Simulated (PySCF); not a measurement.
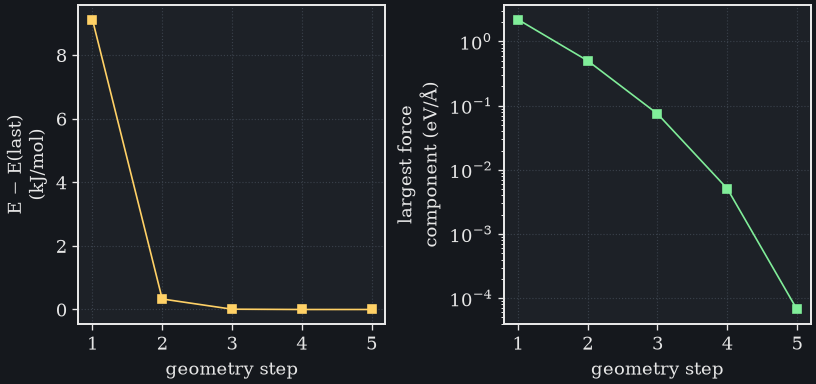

History of a geometry optimisation. IrSBr molecule; RKS-based PBE0, Ir def2-SVP with ECP60, S def2-SVP, Br def2-SVP; non-relativistic Hamiltonian with scalar-relativistic core potentials; density fitting in PySCF 2.14.0. The start has point group C∞v, which is kept. A held symmetry can leave a saddle point.

The optimisation met its thresholds at geometry 5, counting the start as the first. The energy fell by about 9.1 kJ/mol from the first step to the last. The largest force component goes from about 2.2 eV/Å at the start to 7 × 10⁻⁵ eV/Å at the end.

Run time: the PySCF run behind this (3 atoms in its input) took 5.1 s of wall time on 4 threads (processor not recorded).
